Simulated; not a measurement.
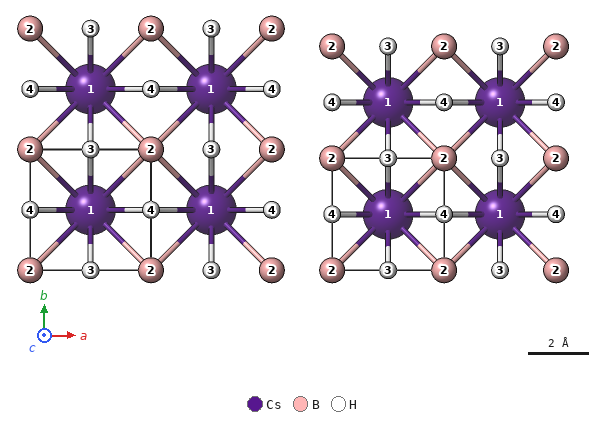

Two geometries of solid CsBH3 (a generated structure, set up in Pm-3m) (coarse preliminary run), drawn at one scale. One is the start of a relaxation, the other its converged end. A ball-and-stick model of the cell of the calculation, repeated 2 × 2 × 1 with one cell outlined, seen along the c axis.

All numbers below come from DFT PBE, scalar-relativistic, plane waves, PAW. Set-up: plane-wave cutoff 420 eV; k-point mesh 4 × 4 × 4; occupations gaussian; smearing width 0.1 eV; no spin polarisation; cell and atoms relaxed; force threshold 0.04 eV/Å; at most 70 steps.

Which one is relaxed?

Answer. The right one is the relaxed one. Over 3 accepted moves (4 points after the start) the energy falls by 82.6 meV per atom. All forces vanish by symmetry, so only the cell relaxes. Pressure: −7.30 GPa at the start and −0.06 GPa at the end. The SCF was repeated once at an unchanged geometry on a basis and grid sized afresh for the cell, which shifted the energy by 1.0 meV per atom at most. The atoms keep their places relative to the cell (all moves are under 0.005 Å). The volume changes by −20.5 %, with a = b = c 4.085 → 3.784 Å (−7.4 %). Near-neighbour distances that change, for instance: B–Cs 3.538 → 3.277 Å, Cs–H 2.889 → 2.676 Å. The space group stays Pm-3m (No. 221). Cost: 5 s on 1 thread of Arm Neoverse V1, with other jobs on the host, peak memory 0.3 GiB.

Limits of the set-up: the k-point mesh may be coarse for a cell with partly filled bands.
